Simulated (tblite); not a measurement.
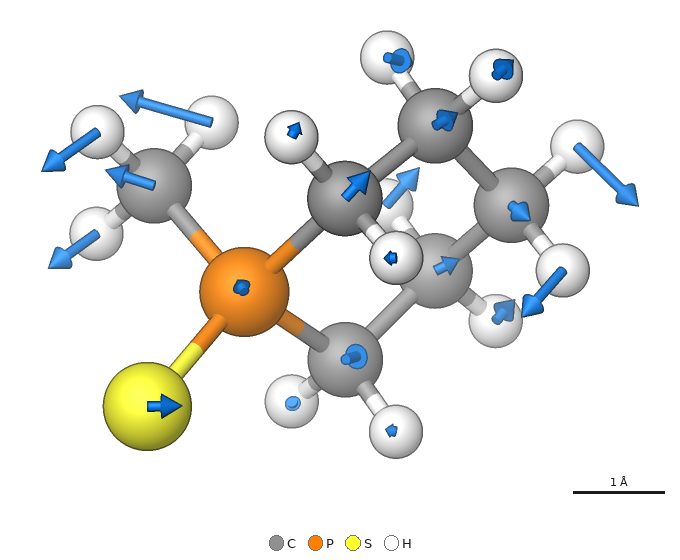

This is a relaxation of C$_{6}$H$_{13}$PS. The starting structure is drawn; blue arrows show the displacements, magnified 10 times. The two geometries are superimposed by the best rigid fit.

The picture is a ball-and-stick view, seen from a free direction.

The calculation used tblite 0.8.0, GFN2-xTB geometry optimisation, gas phase. 

Atoms of which element are displaced furthest, and by how much?

Answer. Hydrogen: up to 0.11 Å, against 0.06 Å for carbon.

What happened in the run?

Answer. The largest moves after the best rigid fit, 0.11 Å, are those of H atoms. Largest moves by element: H 0.11 Å, C 0.06 Å, S 0.04 Å, P 0.02 Å. Near-neighbour distances that change, for instance: C–P 1.799 → 1.842 Å, C–C 1.535 → 1.524 Å, P–S 1.946 → 1.938 Å, C–H 1.088 → 1.095 Å. Among the angles between lasting bonds that change: C–C–H 108.0° → 111.5°, P–C–H 108.8° → 105.6°, P–C–H 110.6° → 107.7°. Over 51 geometry steps the energy falls by 8.52 kJ/mol.
